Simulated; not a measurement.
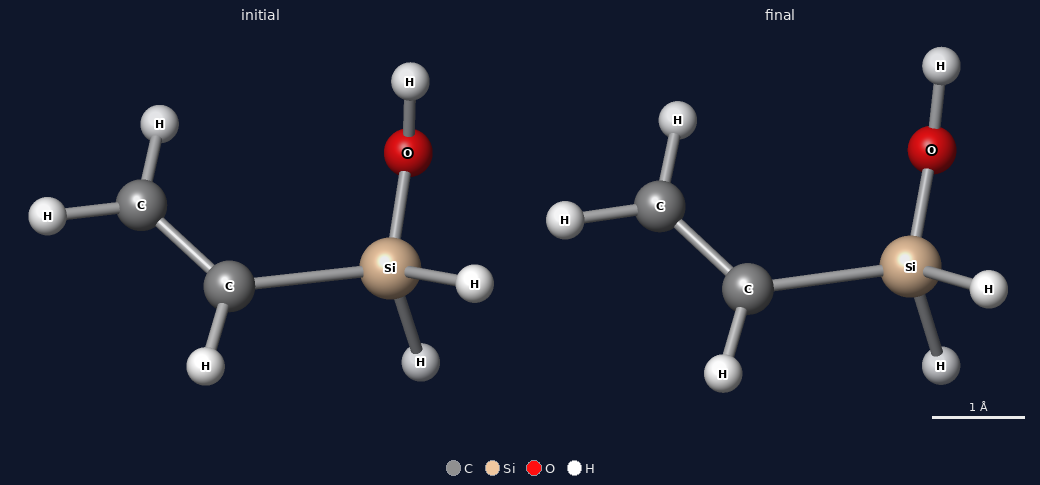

The structure of C2H6OSi before (left) and after (right) a constrained relaxation, at one scale.

The picture is a ball-and-stick view, seen at a tilt.

These are results of an electronic-structure code, RKS PBE0-D4/def2-TZVP, not measurements. Settings: held fixed: the distance between atoms 3 (Si) and 4 (O), counting from 1; force threshold 0.005 eV/Å; at most 200 steps.

### Summarise the run.

The largest move after the best rigid fit is that of an H atom, 0.34 Å. Largest moves by element: H 0.34 Å, O 0.08 Å, C 0.05 Å, Si 0.03 Å. Near-neighbour distances that change, for instance: H–O 0.958 → 0.948 Å, H–Si 1.491 → 1.501 Å, C–Si 1.857 → 1.866 Å. Among the angles between lasting bonds that change: Si–O–H 117.3° → 140.8°, O–Si–H 105.7° → 109.3°, C–Si–H 111.0° → 108.0°. The energy falls by 0.120 eV in 10 accepted moves (13 points after the start). Largest force component: 0.7 eV/Å at the start, 0.0037 eV/Å at the end. The line search rejected the trial steps at points 4, 7, 11 of the run, counted from 0.

Timing: the run behind this (10 atoms in its input) needed 35 s of wall time on 4 threads (processor not recorded). The program was a development build.
